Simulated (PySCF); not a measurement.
## Run report: Re⁺, atomic calculation

- system: Re⁺, configuration 1s2 2s2 2p6 3s2 3p6 3d10 4s2 4p6 4d10 4f14 5s2 5p6 5d5 6s1, multiplicity 7.
- method: unrestricted M06-2X, jorge-DZP-DKH, spin-free X2C-1e, Gaussian nucleus (PySCF)

**Input**
```python
from pyscf import gto, scf, dft, mp, cc
import basis_set_exchange as bse
mol = gto.M(atom="Re 0 0 0", charge=1, spin=6, symmetry="D2h",
            basis=gto.basis.parse(bse.get_basis("jorge-DZP-DKH", elements=["Re"], fmt="nwchem", header=False)),
            nucmod="G")
mf = dft.UKS(mol, xc="M062X").sfx2c1e()
mf.irrep_nelec = {'Ag': (12, 9), 'B1g': (3, 2), 'B2g': (3, 2), 'B3g': (3, 2), 'Au': (1, 1), 'B1u': (6, 6), 'B2u': (6, 6), 'B3u': (6, 6)}
mf.kernel()
```

The script is an equivalent of what the driver set up; the driver started from orbitals of its own, so the log can be shorter than this script's would be, and it computed the properties (radii, ⟨L²⟩, response) afterwards. It held the occupations shell by shell, which the script's counts by irreducible representation don't always enforce.

Hardware: 1 thread of Arm Neoverse V2, 23 GiB of memory available, shared host.

The run was one of a batch that the task file lists, launched with:
```bash
OMP_NUM_THREADS=1 python <driver script> TASK.json OUT
```

**Log (extracts)**
```
damping factor = 0
level_shift factor = 0
DIIS = <class 'pyscf.scf.diis.CDIIS'>
diis_start_cycle = 1
diis_space = 10
diis_damp = 0
SCF conv_tol = 1e-09
SCF conv_tol_grad = None
number electrons alpha = 40  beta = 34
XC functionals = M062X
    Y. Zhao and D. G. Truhlar.,  Theor. Chem. Acc. 120, 215 (2008)
    Y. Zhao and D. G. Truhlar.,  Theor. Chem. Acc. 120, 215 (2008)
cycle= 1 E= -16604.3112952075  delta_E= -0.0208  |g|= 0.0546  |ddm|= 0.839
cycle= 2 E= -16604.3123399732  delta_E= -0.00104  |g|= 0.0255  |ddm|= 0.366
cycle= 3 E= -16604.3124812291  delta_E= -0.000141  |g|= 0.00597  |ddm|= 0.0661
cycle= 4 E= -16604.3125047667  delta_E= -2.35e-05  |g|= 0.00093  |ddm|= 0.0749
cycle= 5 E= -16604.3125051628  delta_E= -3.96e-07  |g|= 8.26e-05  |ddm|= 0.00722
cycle= 6 E= -16604.3125051664  delta_E= -3.61e-09  |g|= 1.08e-05  |ddm|= 0.000889
cycle= 7 E= -16604.3125051664  delta_E= -2.55e-11  |g|= 4.72e-07  |ddm|= 4.08e-05
converged SCF energy = -16604.3125051664  <S^2> = 12.002362  2S+1 = 7.0006749
```

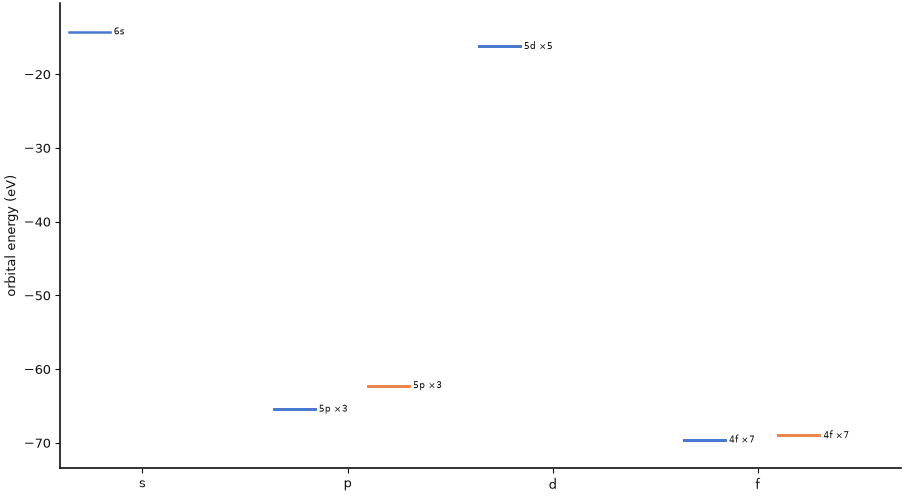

Fig. 1: Orbital energies of the mean field, from the top down to −69.5 eV, by angular momentum, α spin at the left of each column and β at the right; ×n counts the orbitals under one label. The highest filled orbital is 6s α at −14.3 eV, the lowest empty one s β at −8.04 eV.

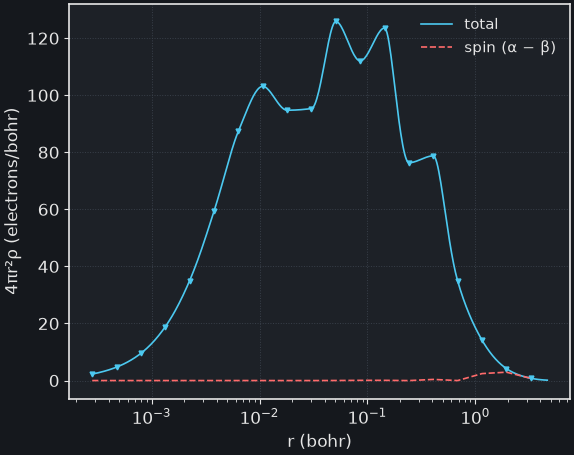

Fig. 2: Spherically averaged radial density 4πr²ρ of the mean field and its spin part; markers are the stored points, which are sparse, and the line is a monotone interpolation between them. The largest stored value is 126 electrons/bohr at r = 0.051 bohr. Root-mean-square radii of the shells: 4d 0.562, 4f 0.621, 5s 1.20, 5p 1.27, 5d 2.00, 6s 3.17 bohr.

**Key numbers**

| quantity | value |
| --- | --- |
| outcome | converged |
| total energy | −16604.3125 hartree |
| ⟨S²⟩ | 12.002 |
| SCF iterations | 7 |
| wall time | 5.6 s |

**Remarks**

Radii and densities are those of the two-component orbitals, without the picture-change correction, so the innermost s shells come out slightly too small (about 1 % for 1s near Z = 40, more for heavier atoms).
